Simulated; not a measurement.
## Effective band structure of SrSn7Te8 (Sn on 88 % of the Sr sites, one arrangement)

Wanted: the spectral function A(k,E) of SrSn7Te8 (Sn on 88 % of the Sr sites, one arrangement) along the parent's path. Spin–orbit coupling is left out of the bands unless a step names it.

Calculated with an electronic-structure code; DFT, PBE, plane-wave PAW, default files, scalar-relativistic.

The structure was built from a prototype and need not be the compound's stable phase.

**1. Starting point**

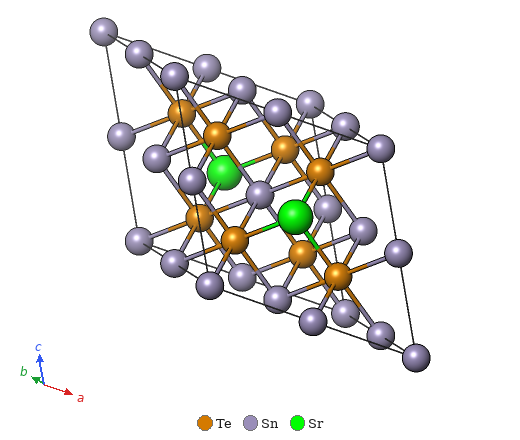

Start, viewed slightly off an axis; tellurium orange, tin purple, strontium green. Bonds to atoms that aren't drawn are left out. Some periodic images of atoms are drawn too.

**2. Relaxation**

Atoms near a foreign or missing neighbour move off the ideal sites, so they are relaxed first.

File input.yaml:

```yaml
crystal:
  lattice:
    - [0.0, -6.3227375, -6.3227375]
    - [6.3227375, 6.3227375, 0.0]
    - [6.3227375, 0.0, 6.3227375]
  atoms:
    - { symbol: Te, position: [0.25, 0.25, 0.25] }
    - { symbol: Te, position: [0.25, 0.75, 0.25] }
    - { symbol: Te, position: [0.25, 0.25, 0.75] }
    - { symbol: Te, position: [0.25, 0.75, 0.75] }
    - { symbol: Te, position: [0.75, 0.25, 0.25] }
    - { symbol: Te, position: [0.75, 0.75, 0.25] }
    - { symbol: Te, position: [0.75, 0.25, 0.75] }
    - { symbol: Te, position: [0.75, 0.75, 0.75] }
    - { symbol: Sn, position: [0.5, 0.0, 0.0] }
    - { symbol: Sn, position: [0.5, 0.5, 0.0] }
    - { symbol: Sr, position: [0.5, 0.0, 0.5] }
    - { symbol: Sn, position: [0.5, 0.5, 0.5] }
    - { symbol: Sn, position: [0.0, 0.0, 0.0] }
    - { symbol: Sn, position: [0.0, 0.5, 0.0] }
    - { symbol: Sn, position: [0.0, 0.0, 0.5] }
    - { symbol: Sn, position: [0.0, 0.5, 0.5] }
kpoints:
  mp_grid: { grid: [4, 4, 4] }
scf:
  occupations: { method: fermi_dirac, width: 0.02 }
  n_extra_bands: 13
hamiltonian:
  xc: pbe
  pseudopotentials: { kind: paw }
output:
  forces: true
relax:
  f_tol: 0.04
  max_steps: 40
```

Started as:

```console
dft run input.yaml --threads 8 --pin off --max-ram 20480MiB --backend cpu --events-out ev --progress --plain --runs-dir out
```

Numbers of over 12 decimals in the logs are rounded to 6 here.

Output:

```text
scf.n_extra_bands = 13 over 118 filled bands (N_el = 236.0): the run solves 131 bands
Engine: dft, x86_64-unknown-linux-gnu
Pseudopotentials: kind: paw
Pseudopotential: Te, paw, valence charge 16, recommended cutoff 420 eV (normal), Te.paw
Pseudopotential: Sn, paw, valence charge 14, recommended cutoff 420 eV (normal), Sn.paw
Pseudopotential: Sr, paw, valence charge 10, recommended cutoff 420 eV (normal), Sr.paw
Functional definition: PBE
  parameter kappa = 0.804
  parameter beta = 0.066725
  exchange = pbe_x(kappa = kappa, mu = beta*pi^2/3)
  correlation = pbe_c(beta = beta)
Crystal: 16 atoms, lattice volume = 505.528 Å³
Basis set: ecut = 420 eV, 9841 PW (Γ), exchange–correlation on 120×120×120 points (8 copies of the dense FFT grid, shifted against one another)
Bands: 131, of which v1, the nominal top of the filled ones, is band 118 counted from 1 (117 counted from 0)
Symmetry: 48 space group operations
Space group: Fm-3m (ITA 225), of the structure as read, at distance tolerance 8.0e-5 Å
k-points: 8 of 64
Non-local potential: Te, projectors of the file, l = 0: 2, l = 1: 2, l = 2: 2, l = 3: 2
Non-local potential: Sn, projectors of the file, l = 0: 2, l = 1: 2, l = 2: 2, l = 3: 2
Non-local potential: Sr, projectors of the file, l = 0: 3, l = 1: 2, l = 2: 2
PAW form: soft (Blöchl's): semilocal exchange-correlation on the pseudo side does not see the compensation charge
PAW one-centre angular grid: Te, 590 points (default); XC on 64 Gauss nodes
PAW one-centre angular grid: Sn, 590 points (default); XC on 64 Gauss nodes
PAW one-centre angular grid: Sr, 110 points (default); XC on 64 Gauss nodes
Initial density: superposition of atomic densities (neutral atoms: chi_scale 0, normalization atom), corrected by the library's trained network
Initial wavefunctions: pseudopotential atomic-orbital guess
Functional: x = pbe(κ = 0.804, μ = 0.219515), c = pbe(β = 0.066725)
SCF iter   1: F=—  HF=-101560.281115 eV  |F-HF|=—  |Δ(HF+E_count)|=         —  Δρ=9.62e-4  dr2=1.27e-2  ethr=1.77e-3  ⟨swp⟩=8.4  Hψ=4716  notcnv=0  defer=1
preconditioner: auto → Kerker (q_TF=auto, 2.403 Å⁻¹)  [metal: Δε(μ)=0.083 eV  Ē_g=6.992 eV  σ=0.020 eV  W_gap=0.50  n_scr=112 (ndim 8)  ℏωp=14.6 eV  f_vac=0.007  D(μ)=1.17/eV (n_scr^D=0)]
SCF iter   2: F=—  HF=-101560.271537 eV  |F-HF|=—  |Δ(HF+E_count)|=   9.58e-3  Δρ=7.21e-4  dr2=7.04e-3  ethr=5.37e-6  ⟨swp⟩=2.9  Hψ=2322  notcnv=0  defer=34
SCF iter   3: F=—  HF=-101560.270526 eV  |F-HF|=—  |Δ(HF+E_count)|=   1.01e-3  Δρ=3.21e-4  dr2=1.83e-3  ethr=2.98e-6  ⟨swp⟩=2.9  Hψ=1651  notcnv=0  defer=34
SCF iter   4: F=—  HF=-101560.269959 eV  |F-HF|=—  |Δ(HF+E_count)|=   5.67e-4  Δρ=1.79e-4  dr2=4.03e-4  ethr=7.74e-7  ⟨swp⟩=2.0  Hψ=1242  notcnv=0  defer=34
SCF iter   5: F=—  HF=-101560.269840 eV  |F-HF|=—  |Δ(HF+E_count)|=   1.19e-4  Δρ=4.54e-5  dr2=5.39e-5  ethr=1.71e-7  ⟨swp⟩=2.0  Hψ=1615  notcnv=0  defer=34
SCF iter   6: F=-101560.269825 eV  HF=-101560.269830 eV  |F-HF|=5.28e-6  |Δ(HF+E_count)|=   9.56e-6  Δρ=3.05e-5  dr2=7.45e-6  ethr=1.69e-8  ⟨swp⟩=5.0  Hψ=3104  notcnv=0
SCF 1 converged in 6 iterations: F = -101560.269825 eV  dr2 = 7.45e-6
  greatest PAW one-centre occupation: 0.998 electrons in one spin orbital (limit 2), on the Te atom at site 6 (counted from 0), in its partial waves of l = 2
relax step   1: F+E_penalty+E_count = -101560.26982489 eV  Δ(F+E_penalty+E_count) = +0.000e0 eV  max|allowed force component| = 3.431e-1 eV/Å  Δτ_max = 0.0000 Å  (6 SCF iters, dr2 threshold 4.00e-5 eV, accepted)
Initial density: handed on by an earlier stage of this run
Initial wavefunctions: those handed on with the density
iter 1 solved again at ethr=4.71e-5 eV; its pass at ethr=3.10e-3 eV (dr2=1.11e-1 eV) is discarded
SCF iter   1: F=—  HF=-101560.265923 eV  |F-HF|=—  |Δ(HF+E_count)|=         —  Δρ=2.74e-3  dr2=1.09e-1  ethr=4.71e-5  ⟨swp⟩=2.1  Hψ=3832  notcnv=0  defer=43
preconditioner: auto → Resta (q_TF=auto, 2.403 Å⁻¹)  ε∞=5.3  [insulator: Δε(μ)=0.083 eV  Ē_g=7.035 eV  σ=0.020 eV  W_gap=0.66  n_scr=112 (ndim 8)  ℏωp=14.6 eV  f_vac=0.007  D(μ)=1.41/eV (n_scr^D=0)  ε∞_Penn≈5.3]
SCF iter   2: F=—  HF=-101560.244997 eV  |F-HF|=—  |Δ(HF+E_count)|=   2.09e-2  Δρ=1.44e-3  dr2=2.84e-2  ethr=4.61e-5  ⟨swp⟩=2.4  Hψ=1247  notcnv=0  defer=43
SCF iter   3: F=—  HF=-101560.237304 eV  |F-HF|=—  |Δ(HF+E_count)|=   7.69e-3  Δρ=2.40e-4  dr2=5.61e-4  ethr=1.21e-5  ⟨swp⟩=2.4  Hψ=1405  notcnv=0  defer=43
SCF iter   4: F=—  HF=-101560.236966 eV  |F-HF|=—  |Δ(HF+E_count)|=   3.38e-4  Δρ=6.57e-5  dr2=3.32e-5  ethr=2.38e-7  ⟨swp⟩=2.0  Hψ=1636  notcnv=0  defer=43
SCF iter   5: F=-101560.236963 eV  HF=-101560.236962 eV  |F-HF|=7.33e-7  |Δ(HF+E_count)|=   3.97e-6  Δρ=2.01e-5  dr2=2.64e-6  ethr=3.12e-9  ⟨swp⟩=6.0  Hψ=3675  notcnv=0
SCF 2 converged in 5 iterations: F = -101560.236963 eV  dr2 = 2.64e-6
  greatest PAW one-centre occupation: 0.998 electrons in one spin orbital (limit 2), on the Te atom at site 7 (counted from 0), in its partial waves of l = 2
relax step   2: F+E_penalty+E_count = -101560.23696281 eV  Δ(F+E_penalty+E_count) = +3.286e-2 eV  max|allowed force component| = 4.398e-1 eV/Å  Δτ_max = 0.1126 Å  (5 SCF iters, dr2 threshold 7.36e-6 eV, rejected (line search))
SCF iter   1: F=—  HF=-101560.329009 eV  |F-HF|=—  |Δ(HF+E_count)|=         —  Δρ=1.52e-3  dr2=3.44e-2  ethr=1.34e-4  ⟨swp⟩=5.2  Hψ=2156  notcnv=0  defer=41
preconditioner: auto → Resta (q_TF=auto, 2.403 Å⁻¹)  ε∞=5.3  [insulator: Δε(μ)=0.070 eV  Ē_g=7.009 eV  σ=0.020 eV  W_gap=0.57  n_scr=112 (ndim 8)  ℏωp=14.6 eV  f_vac=0.007  D(μ)=1.46/eV (n_scr^D=0)  ε∞_Penn≈5.3]
SCF iter   2: F=—  HF=-101560.322812 eV  |F-HF|=—  |Δ(HF+E_count)|=   6.20e-3  Δρ=7.90e-4  dr2=8.30e-3  ethr=1.46e-5  ⟨swp⟩=1.9  Hψ=1313  notcnv=0  defer=41
SCF iter   3: F=—  HF=-101560.320673 eV  |F-HF|=—  |Δ(HF+E_count)|=   2.14e-3  Δρ=1.30e-4  dr2=1.54e-4  ethr=3.52e-6  ⟨swp⟩=2.0  Hψ=1262  notcnv=0  defer=41
SCF iter   4: F=—  HF=-101560.320632 eV  |F-HF|=—  |Δ(HF+E_count)|=   4.12e-5  Δρ=3.59e-5  dr2=8.12e-6  ethr=6.52e-8  ⟨swp⟩=2.0  Hψ=1632  notcnv=0  defer=41
SCF iter   5: F=—  HF=-101560.320391 eV  |F-HF|=—  |Δ(HF+E_count)|=   2.42e-4  Δρ=1.05e-5  dr2=6.62e-7  ethr=3.44e-9  ⟨swp⟩=2.1  Hψ=1635  notcnv=0  defer=41
SCF iter   6: F=-101560.320391 eV  HF=-101560.320391 eV  |F-HF|=1.25e-8  |Δ(HF+E_count)|=   3.37e-7  Δρ=2.19e-6  dr2=3.73e-8  ethr=4.24e-11  ⟨swp⟩=5.8  Hψ=3985  notcnv=0
SCF 3 converged in 6 iterations: F = -101560.320391 eV  dr2 = 3.73e-8
relax step   3: F+E_penalty+E_count = -101560.32039087 eV  Δ(F+E_penalty+E_count) = -5.057e-2 eV  max|allowed force component| = 1.788e-2 eV/Å  Δτ_max = 0.0518 Å  (6 SCF iters, accepted)
SCF converged after 6 iterations
Free energy (F): -101560.320391 eV
Harris-Foulkes:  -101560.320391 eV  (|F-HF|=1.25e-8)
Internal energy: -101560.318538 eV  (E = F + TS)
E sigma→0 (E₀):  -101560.319464 eV
Entropy (-TS):   -0.001853 eV (-0.116 meV/atom)
Fermi energy:    9.592477 eV
--- Per-component energies (eV) ---
  E_band       = -2822.655321
  E_kinetic    = 2993.024571
  E_local      = -17238.918505  (includes V_loc(G=0)·N_el)
  E_nonlocal   = -2508.720937
  E_hartree    = 10570.123049
  E_xc         = -3854.966704
  E_vxc        = -1677.074222  (∫ρ·V_xc dr)
  E_paw        = -68925.430255  (= ΣΔE_a)
  E_vpaw       = -5531.205255  (= ΣTr[D̂ρ^β])
  E_aug_tail   = -0.001487  (compensation charges beyond the density's cutoff)
  E_ewald      = -22595.428271
  E_smearing   = -0.001853  (= −TS)
  E_closure    = 0.000000  (closes the sum)
  Σ components = -101560.320391   (vs F -101560.320391, Δ=0.00e0)
--- Forces (eV/Å), atoms counted from 1 ---
  atom   1  Te     0.00000000    -0.01788398     0.00000000
  atom   2  Te     0.01788398     0.00000000     0.00000000
  atom   3  Te     0.00000000     0.00000000    -0.00000000
  atom   4  Te    -0.00000000    -0.00000000    -0.01788398
  atom   5  Te     0.00000000    -0.00000000     0.01788398
  atom   6  Te     0.00000000     0.00000000     0.00000000
  atom   7  Te    -0.01788398    -0.00000000     0.00000000
  atom   8  Te    -0.00000000     0.01788398     0.00000000
  atom   9  Sn     0.00000000     0.00000000    -0.00000000
  atom  10  Sn     0.00000000    -0.00000000     0.00000000
  atom  11  Sr    -0.00000000     0.00000000     0.00000000
  atom  12  Sn     0.00000000     0.00000000    -0.00000000
  atom  13  Sn     0.00000000     0.00000000     0.00000000
  atom  14  Sn     0.00000000    -0.00000000    -0.00000000
  atom  15  Sn     0.00000000    -0.00000000    -0.00000000
  atom  16  Sn     0.00000000     0.00000000     0.00000000
  max |Σ_I F_I| component: 4.34e-18 eV/Å
--- Relaxed structure (3 steps of the walk, 2 accepted, 0 SCFs on fresh bases) ---
  F+E_penalty+E_count = -101560.32039087 eV   max|allowed force component| = 1.788e-2 eV/Å
  atoms:
    - { symbol: Te, position: [0.245901, 0.254099, 0.245901] }
    - { symbol: Te, position: [0.245901, 0.745901, 0.245901] }
    - { symbol: Te, position: [0.250000, 0.250000, 0.75] }
    - { symbol: Te, position: [0.245901, 0.745901, 0.754099] }
    - { symbol: Te, position: [0.754099, 0.254099, 0.245901] }
    - { symbol: Te, position: [0.75, 0.75, 0.250000] }
    - { symbol: Te, position: [0.754099, 0.254099, 0.754099] }
    - { symbol: Te, position: [0.754099, 0.745901, 0.754099] }
    - { symbol: Sn, position: [0.500000, 0.0, 0.0] }
    - { symbol: Sn, position: [0.500000, 0.500000, 0.0] }
    - { symbol: Sr, position: [0.500000, 0, 0.500000] }
    - { symbol: Sn, position: [0.500000, 0.500000, 0.500000] }
    - { symbol: Sn, position: [-1.7147670174279792e-19, 0, -1.7147670174279792e-19] }
    - { symbol: Sn, position: [0, 0.500000, 0] }
    - { symbol: Sn, position: [0.0, 0.0, 0.500000] }
    - { symbol: Sn, position: [0.0, 0.500000, 0.500000] }
```

Run time: 9.1 s. Hardware: 8 threads of Intel Xeon at 2.60GHz (Ice Lake), shared host; peak memory 2.7 GiB.

Step by step:

```csv
step,energy less that of the first step (eV),largest force component (eV/Å)
1,0.0000,0.3431
2,0.0329,0.4398
3,-0.0506,0.0179
```

Relaxation step 2 was tried and not accepted.

Forces are held to the 48 operations that the run works with; a distortion that breaks them can't arise in this run.

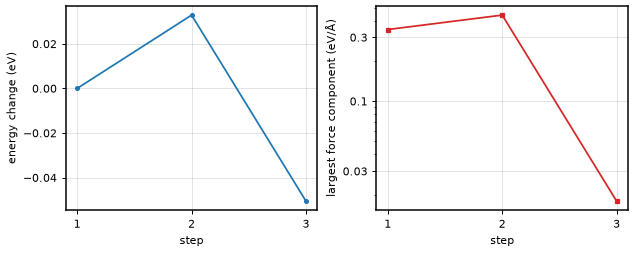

Energy and largest force along the relaxation.

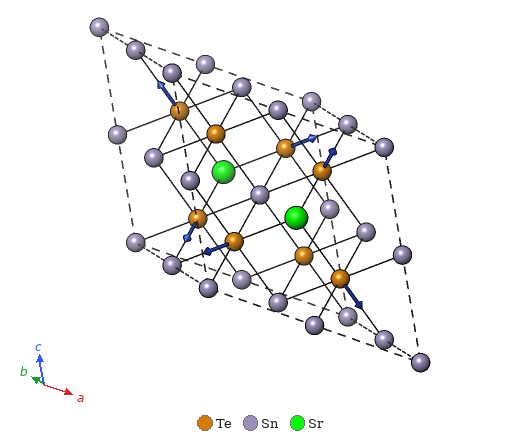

Displacements in the relaxation, exaggerated; the longest in the cell stands for 0.05 Å. Bonds to atoms that aren't drawn are left out. Some periodic images of atoms are drawn too.

The atoms that moved most (Å):

```csv
atom,dx,dy,dz,length
Te2,-0.052,0.000,0.000,0.052
Te4,0.000,0.000,0.052,0.052
Te5,0.000,0.000,-0.052,0.052
Te1,0.000,0.052,0.000,0.052
Te8,0.000,-0.052,0.000,0.052
Te7,0.052,0.000,0.000,0.052
```

Final coordinates:

```cif
data_structure
_symmetry_space_group_name_H-M 'P 1'
_symmetry_Int_Tables_number 1
_cell_length_a 8.9417
_cell_length_b 8.9417
_cell_length_c 8.9417
_cell_angle_alpha 60.000
_cell_angle_beta 120.000
_cell_angle_gamma 120.000
_cell_volume 505.53
loop_
_atom_site_label
_atom_site_type_symbol
_atom_site_fract_x
_atom_site_fract_y
_atom_site_fract_z
_atom_site_occupancy
Te1 Te 0.24590 0.25410 0.24590 1
Te2 Te 0.24590 0.74590 0.24590 1
Te3 Te 0.25000 0.25000 0.75000 1
Te4 Te 0.24590 0.74590 0.75410 1
Te5 Te 0.75410 0.25410 0.24590 1
Te6 Te 0.75000 0.75000 0.25000 1
Te7 Te 0.75410 0.25410 0.75410 1
Te8 Te 0.75410 0.74590 0.75410 1
Sn9 Sn 0.50000 0.00000 0.00000 1
Sn10 Sn 0.50000 0.50000 0.00000 1
Sr11 Sr 0.50000 0.00000 0.50000 1
Sn12 Sn 0.50000 0.50000 0.50000 1
Sn13 Sn 0.00000 0.00000 0.00000 1
Sn14 Sn 0.00000 0.50000 0.00000 1
Sn15 Sn 0.00000 0.00000 0.50000 1
Sn16 Sn 0.00000 0.50000 0.50000 1
```

Numbers from this step:

```yaml
free_energy: -101560.3204 eV
energy_at_zero_smearing: -101560.3195 eV
smearing_term_ts: 0.001853 eV
fermi_energy: 9.592 eV
symmetry_operations: 48
```

The relaxation ends 3.2 meV an atom lower, with a largest force component of 0.018 eV/Å.

[end of part 1 of 3]

[Logs are printed without paths, hosts, clocks, repeated set-up lines and the standing remarks that a program may print on its own settings, such as how far it seeks lower states.]

[Hosts, paths, dates, database ids (printed as entryN), source tags and the programs' standing remarks are cut or masked in the printed files.]

[Maps of the electrostatic potential energy from the program leave out the sawtooth potential of an applied field or a dipole correction, so their vacuum need not be flat; work functions include it.]
